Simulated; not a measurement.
# BrClGeH (doublet): what the fields show

The calculation's input:

```
crystal:
  periodic: [false, false, false]
  atoms:
    - {symbol: Cl, position_ang: [-1.869042, 0.399916, -0.447475]}
    - {symbol: Ge, position_ang: [0.269995, 0.163018, -0.472865]}
    - {symbol: Br, position_ang: [0.799613, -1.886537, 0.442643]}
    - {symbol: H, position_ang: [0.855034, 1.263302, 0.457397]}
basis:
  gaussian: {orbitals: def2-TZVPP}
magnetization: {spin_polarized: true, initial_magnetization: 1}
hamiltonian: {xc: pbe0, dispersion: d4}
output: {orbitals: {seedname: orbitals}}
```

Command:

```sh
dft run in.yaml --threads 4 --pin off --events-out ev --progress --plain --max-ram 10444MiB
```

Geometry: PBE0-D4/def2-TZVP.

All numbers below come from UKS PBE0-D4/def2-TZVPP.

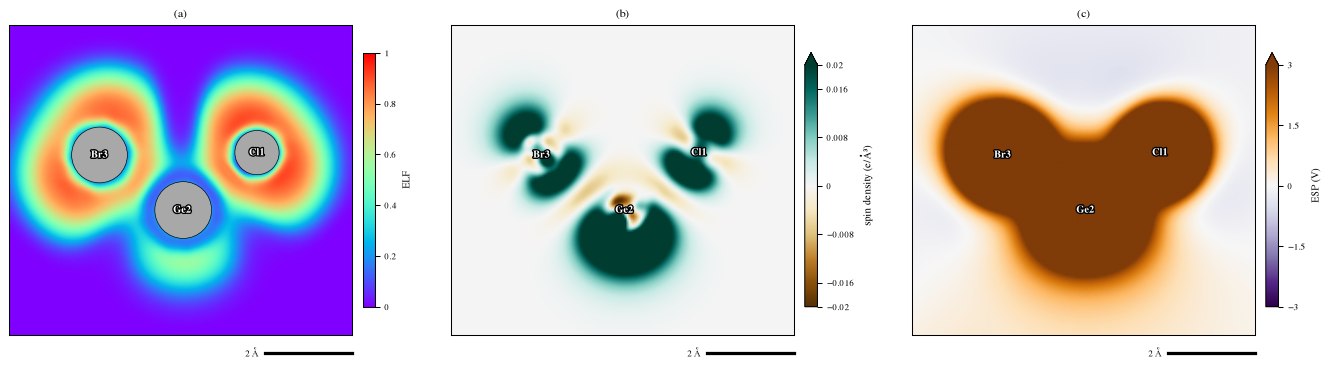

Figure 1. (a) ELF; (b) spin density (α minus β); (c) electrostatic potential on the plane of atoms Cl1, Ge2 and Br3. Grey discs cover the atomic cores in the ELF map.

> Read the bonding off the picture.

- The plane passes through Cl, Ge and Br nuclei.
- Ge–Cl (2.15 Å): the ELF peaks at about 0.80 in the valence shell of Cl, 0.9 Å from its nucleus, and is about 0.65 at the midpoint.
- Ge–Br (2.31 Å): the ELF peaks at about 0.75 in the valence shell of Br, 1.0 Å from its nucleus, and is about 0.75 at the midpoint.
- The ELF also peaks beside Br3 and Cl1, away from the bonds: non-bonding electrons, paired or unpaired.
- The unpaired spin (1 electron) lies mostly on Ge2 (about 0.6), Br3 (about 0.1), H4 (about 0.1) and Cl1 (about 0.1), in electrons by Hirshfeld's partition.
- In this plane, outside the dense part of the molecule, the potential is most negative (−0.4 V) near Cl1.

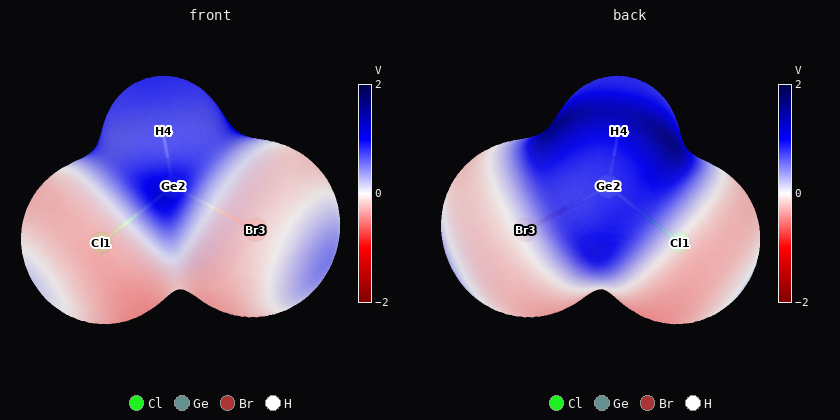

Figure 2. The molecular electrostatic potential painted on the density surface at 0.002 e/bohr³, seen from the front and from behind; red is negative and blue positive.

> Which sites attract a positive test charge, and which a negative one?

A positive charge is drawn to the negative regions and a negative charge to the positive ones. The most negative region (about −0.4 V) lies over Cl1, the most positive (about +1.6 V) over Ge2. Br3 shows a σ-hole: about +0.5 V at the tip opposite its bond, against about −0.2 V on its flanks.

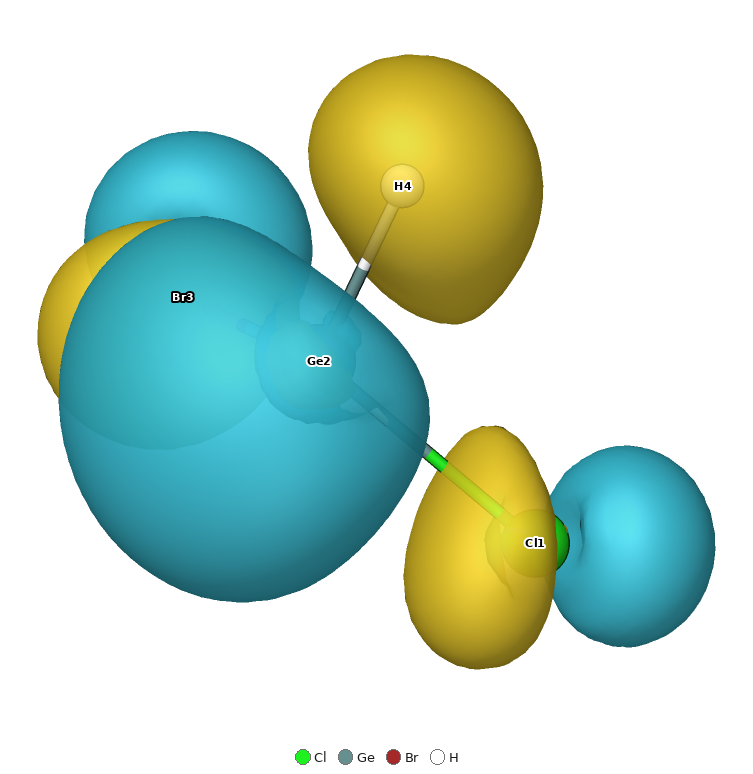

Figure 3. One frontier orbital at ±0.1 Å⁻³ᐟ² (yellow and cyan are the two phases), seen at an oblique angle.

> Which orbital is it: HOMO (β) or LUMO (β)?

The LUMO (β), at −3.91 eV. By Hirshfeld shares it lies mainly on Ge2 (about 60 %), Br3 (about 15 %), Cl1 (about 15 %) and H4 (about 10 %).

The PBE0-D4/def2-TZVPP single point behind this (4 atoms in its input) needed 2.2 s of wall time on 4 threads of Intel Xeon Platinum 8375C. The host was shared, and the program was a development build.
